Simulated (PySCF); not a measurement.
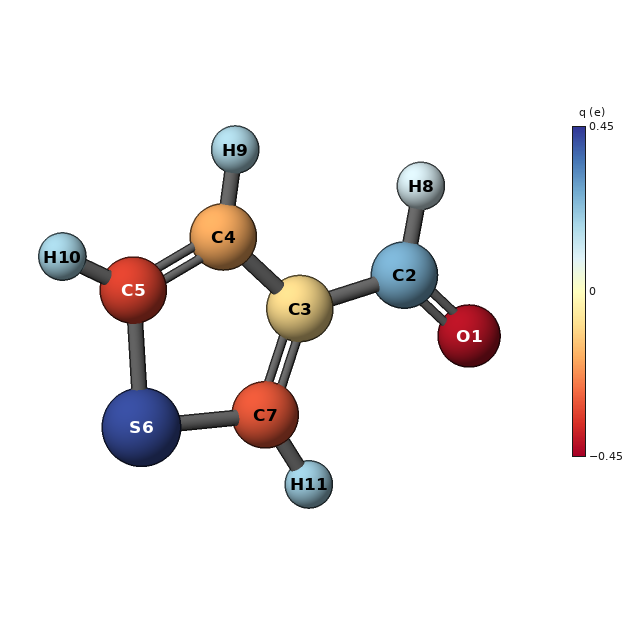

Atoms are coloured by their IAO charges. The computed structure is the end point of a PBE0-D3(BJ)/def2-SVP optimisation. No frequency run is at hand to confirm it as a minimum. Method: PBE0/def2-TZVP, gas phase (PySCF 2.14.0).

### Which atom carries the highest charge (most positive or least negative)?

S6 (0.41 e).

### And the lowest?

O1 (−0.41 e).

List the IAO charges.

```
atom  value (e)
  O1      −0.41
  C2       0.26
  C3      −0.09
  C4      −0.18
  C5      −0.33
  S6       0.41
  C7      −0.30
  H8       0.10
  H9       0.17
 H10       0.18
 H11       0.20
```

Run time: the PBE0/def2-TZVP NMR shielding run behind this (11 atoms in its input) needed 24 s of wall time on one thread (processor not recorded).
